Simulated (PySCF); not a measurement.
Geometry relaxation, with input and output: SiH₃ (charge +1)

The run: geometry relaxation of SiH₃, charge +1. Method and program: PBE0-D3(BJ)/def2-SVP geometry optimisation, gas phase (PySCF 2.14.0).

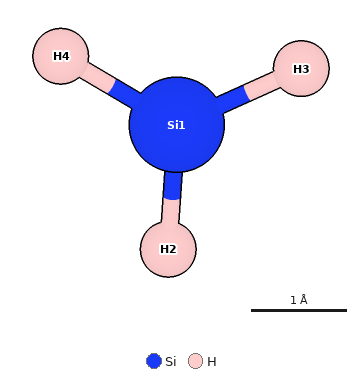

Fig. 1: The structure as given in the input (ball-and-stick view, seen at a tilt; atoms are numbered from 1 in the order of the input). Bond lengths as drawn: H–Si 1.46 Å.

## Input file
```
{"job": {"xc": "PBE0", "basis": "def2-SVP", "d3": "d3bj", "grid": 1, "kind": "geom"}, "charge": 1, "multiplicity": 1}
Si     0.005012     0.002468    -0.011302
H     -0.141278     1.459591    -0.013457
H     -1.181164    -0.852717     0.069829
H      1.337897    -0.599796    -0.090778
```

The first line tells a small driver script what to run in PySCF; the rest is the geometry in Å.

Hardware: 1 CPU thread, shared host.

Command:
```bash
OMP_NUM_THREADS=1 python <driver script> task.json out
```

## Output
```
step   0  E = -290.70558801  max force = 0.005572
step   1  E = -290.70581043  max force = 0.000024
step   2  E = -290.70581054  max force = 0.000012
optimisation converged
```

## Trajectory as extended XYZ (Å, eV, eV/Å), 3 frames, from step=0 to step=2
```
4
Properties=species:S:1:pos:R:3:forces:R:3 step=0 energy=-7910.50197
Si    0.0050    0.0025   -0.0113    0.0052  -0.0045  -0.0018
H    -0.1413    1.4596   -0.0135   -0.0292   0.2865  -0.0003
H    -1.1812   -0.8527    0.0698   -0.2316  -0.1669   0.0170
H     1.3379   -0.5998   -0.0908    0.2556  -0.1152  -0.0149
4
Properties=species:S:1:pos:R:3:forces:R:3 step=1 energy=-7910.50803
Si    0.0051    0.0023   -0.0115   -0.0005   0.0003   0.0003
H    -0.1439    1.4738   -0.0156    0.0001  -0.0011  -0.0005
H    -1.1921   -0.8618    0.0737    0.0012   0.0002   0.0004
H     1.3513   -0.6048   -0.0924   -0.0009   0.0005  -0.0002
4
Properties=species:S:1:pos:R:3:forces:R:3 step=2 energy=-7910.50803
Si    0.0051    0.0024   -0.0115    0.0003  -0.0002  -0.0001
H    -0.1449    1.4737   -0.0177   -0.0004  -0.0002  -0.0005
H    -1.1913   -0.8626    0.0765    0.0001   0.0001   0.0006
H     1.3515   -0.6039   -0.0931    0.0000   0.0003  -0.0001
```

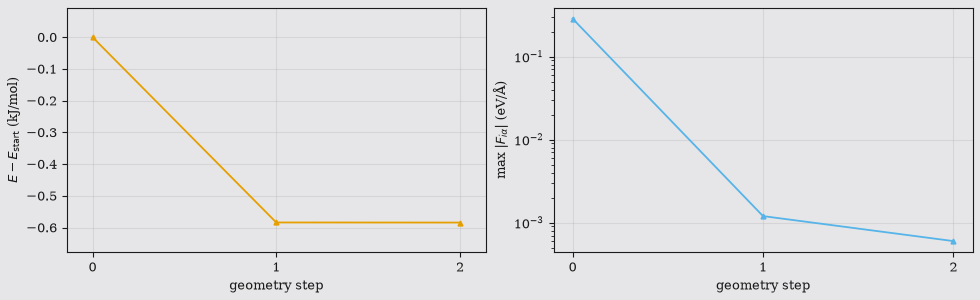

Fig. 2: Progress of the relaxation, step by step (steps are counted from 0). After 2 geometry steps the energy has fallen by 0.58 kJ/mol. Largest force component: 0.29 eV/Å at the start, 0.0006 eV/Å at the end. The largest moves after the best rigid fit, 0.014 Å, are those of H2, H3 and H4. Si stays in place. Among the contacts that change: Si1–H2 1.464 → 1.479 Å. (Atoms are counted from 1 in the order of the input.)

## Summary

| quantity | value |
| --- | --- |
| outcome | converged |
| total energy | −290.705811 hartree |
| point group | D3h |
| wall time | 0.8 s |
| peak memory | 0.24 GiB |

Hardware used: one thread of Arm Neoverse V1. The machine was shared with other jobs.
